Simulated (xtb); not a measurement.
**GFN2-xTB run of GeSiH4O2 (SMILES [OH][Ge][O][SiH3])**

What is the energy change on altering one bond length of GeSiH4O2 at GFN2-xTB? 

Program for the calculation: xtb 6.7.1.

3 further runs of the same task are left out: 3 set aside as unsound or not needed.

**1. Starting point**

GeSiH4O2: 8 atoms, total charge 0, spin state singlet. As SMILES, `[OH][Ge][O][SiH3]`. Geometry: relaxed at PBE0-D4/def2-TZVP. This is one conformer, not always the lowest.

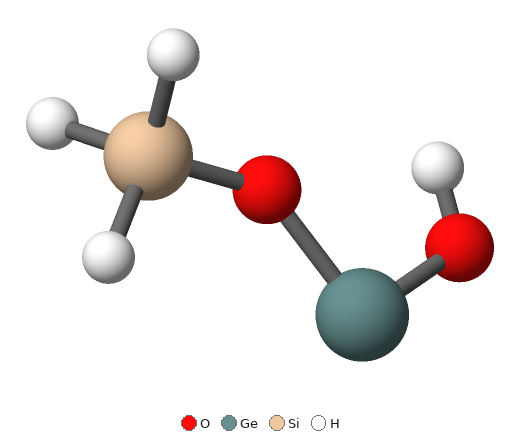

Viewed from a chosen angle; oxygen red, germanium teal, silicon light orange, hydrogen white.

**2. Energy and gradient at GFN2-xTB**

The input, input.xyz:

```xyz
8
start
O      1.41010000     2.50530000     0.14950000
Ge     1.62390000     0.90260000    -0.58140000
O      0.08430000     0.20020000     0.03100000
Si    -0.71510000    -1.22910000    -0.05660000
H      0.58720000     2.57730000     0.64660000
H     -2.04600000    -1.01800000    -0.68250000
H      0.04860000    -2.21470000    -0.87270000
H     -0.90080000    -1.78080000     1.31030000
```

Started as:

```console
xtb input.xyz --json --grad --uhf 0 --parallel 1 > input.out
```

Log (excerpt; [...] marks lines left out):

```text
* xtb version 6.7.1
[...]
          :  # basis functions                  32          :
[...]
          :  # electrons                        24          :
[...]
          :  Hamiltonian                  GFN2-xTB          :
[...]
          :  net charge                          0          :
          :  unpaired electrons                  0          :
[...]
   *** convergence criteria satisfied after 13 iterations ***
[...]
         ::                     SUMMARY                     ::
         :::::::::::::::::::::::::::::::::::::::::::::::::::::
         :: total energy             -13.982997319654 Eh    ::
         :: gradient norm              0.026576643855 Eh/a0 ::
         :: HOMO-LUMO gap              4.608723263171 eV    ::
         ::.................................................::
         :: SCC energy               -14.039693789472 Eh    ::
         :: -> isotropic ES            0.043130979825 Eh    ::
         :: -> anisotropic ES          0.000957783106 Eh    ::
         :: -> anisotropic XC          0.000584891607 Eh    ::
         :: -> dispersion             -0.004827181334 Eh    ::
         :: repulsion energy           0.056696469818 Eh    ::
         :: add. restraining           0.000000000000 Eh    ::
         :: total charge               0.000000000000 e     ::
         :::::::::::::::::::::::::::::::::::::::::::::::::::::
[...]
        12        2.0000           -0.4083892             -11.1128 (HOMO)
        13                         -0.2390217              -6.5041 (LUMO)
[...]
     #   Z          covCN         q      C6AA      α(0)
     1   8          1.584    -0.491    22.742     6.435
     2  32          1.643     0.435   245.655    32.789
     3   8          1.546    -0.479    22.528     6.403
     4  14          3.584     0.520    97.864    19.015
     5   1          0.811     0.326     0.646     1.262
     6   1          0.911    -0.099     5.544     3.683
     7   1          0.910    -0.112     6.003     3.832
     8   1          0.911    -0.099     5.544     3.683
[...]
     #   Z sym  total        # sym  WBO       # sym  WBO       # sym  WBO
 ---------------------------------------------------------------------------
     1   8      2.219 --     2      1.323     5      0.858
     2  32      2.531 --     1      1.323     3      1.112
     3   8      2.328 --     2      1.112     4      1.092
     4  14      3.819 --     3      1.092     8      0.888     6      0.888
                             7      0.886
     5   1      0.893 --     1      0.858
     6   1      0.990 --     4      0.888
     7   1      0.987 --     4      0.886
     8   1      0.990 --     4      0.888
 ---------------------------------------------------------------------------
[...]
molecular dipole:
                 x           y           z       tot (Debye)
 q only:        0.152      -0.388      -0.234
   full:        0.171      -0.312      -0.216       1.058
molecular quadrupole (traceless):
[...]
          | TOTAL ENERGY              -13.982997319654 Eh   |
          | GRADIENT NORM               0.026576643855 Eh/α |
          | HOMO-LUMO GAP               4.608723263171 eV   |
           -------------------------------------------------
[...]
```

Standard error:

```text
normal termination of xtb
```

Run time: 0.022 s. Hardware: 1 thread of Arm Neoverse V2, shared host.

**3. The distorted shape**

The input, geo.gen:

```
8 C
 O Ge Si H
   1  1      1.61582100      2.48730000      0.02522700
   2  2      1.82962100      0.88460000     -0.70567300
   3  1      0.29002100      0.18220000     -0.09327300
   4  3     -0.50937900     -1.24710000     -0.18087300
   5  4      0.58720000      2.57730000      0.64660000
   6  4     -1.84027900     -1.03600000     -0.80677300
   7  4      0.25432100     -2.23270000     -0.99697300
   8  4     -0.69507900     -1.79880000      1.18602700
```

Started as:

```console
xtb geo.gen --dipole --grad -c 0 --gfn2 > xtb.out
```

Log (excerpt; [...] marks lines left out):

```text
* xtb version 6.7.1
[...]
          :  # basis functions                  32          :
[...]
          :  # electrons                        24          :
[...]
          :  Hamiltonian                  GFN2-xTB          :
[...]
          :  net charge                          0          :
          :  unpaired electrons                  0          :
[...]
   *** convergence criteria satisfied after 13 iterations ***
[...]
         ::                     SUMMARY                     ::
         :::::::::::::::::::::::::::::::::::::::::::::::::::::
         :: total energy             -13.954749070624 Eh    ::
         :: gradient norm              0.130318417521 Eh/a0 ::
         :: HOMO-LUMO gap              4.697806981105 eV    ::
         ::.................................................::
         :: SCC energy               -13.996856118375 Eh    ::
         :: -> isotropic ES            0.043933389266 Eh    ::
         :: -> anisotropic ES          0.002846355906 Eh    ::
         :: -> anisotropic XC          0.001074681165 Eh    ::
         :: -> dispersion             -0.004884605890 Eh    ::
         :: repulsion energy           0.042107047751 Eh    ::
         :: add. restraining           0.000000000000 Eh    ::
         :: total charge              -0.000000000000 e     ::
         :::::::::::::::::::::::::::::::::::::::::::::::::::::
[...]
        12        2.0000           -0.4066125             -11.0645 (HOMO)
        13                         -0.2339713              -6.3667 (LUMO)
[...]
     #   Z          covCN         q      C6AA      α(0)
     1   8          1.343    -0.465    22.564     6.391
     2  32          1.637     0.426   245.994    32.814
     3   8          1.546    -0.481    22.562     6.408
     4  14          3.584     0.518    97.897    19.019
     5   1          0.564     0.319     0.850     1.529
     6   1          0.911    -0.102     5.641     3.715
     7   1          0.910    -0.114     6.080     3.857
     8   1          0.911    -0.102     5.640     3.715
[...]
          | TOTAL ENERGY              -13.954749070624 Eh   |
          | GRADIENT NORM               0.130318417521 Eh/α |
          | HOMO-LUMO GAP               4.697806981105 eV   |
           -------------------------------------------------
[...]
```

Standard error:

```text
normal termination of xtb
```

Wall time 0.021 s (1 thread of Arm Neoverse V2, shared host).

**4. Summary of results**

At GFN2-xTB:

| quantity | value |
| --- | --- |
| first shape: total energy | -13.98300 Eh |
| first shape: dipole moment | 1.06 D |
| first shape: HOMO energy | -11.11 eV |
| first shape: LUMO energy | -6.50 eV |
| first shape: HOMO–LUMO gap | 4.61 eV |
| first shape: dispersion energy | -12.67 kJ/mol |
| first shape: largest force on an atom | 0.881 eV/Å |
| first shape: mean polarisability (D4 model) | 77.1 bohr³ |
| distorted shape: total energy | -13.95475 Eh |
| distorted shape: dipole moment | 0.98 D |
| distorted shape: HOMO energy | -11.06 eV |
| distorted shape: LUMO energy | -6.37 eV |
| distorted shape: HOMO–LUMO gap | 4.70 eV |
| distorted shape: dispersion energy | -12.82 kJ/mol |
| distorted shape: largest force on an atom | 4.653 eV/Å |
| distorted shape: mean polarisability (D4 model) | 77.4 bohr³ |
| energy change with the O1–H5 bond stretched from 0.964 to 1.205 Å | 0.769 eV |

With the O1–H5 bond stretched from 0.964 to 1.205 Å the energy rises by 0.77 eV (17.7 kcal/mol). The first shape isn't relaxed at this level, so the change isn't measured from a minimum. The largest force (first shape) is 0.88 eV/Å: the shape isn't a stationary point for this species at this level. Mulliken charges (first shape) run from -0.49 on O1 to +0.52 on Si4. Mulliken charges (distorted shape) run from -0.48 on O3 to +0.52 on Si4.
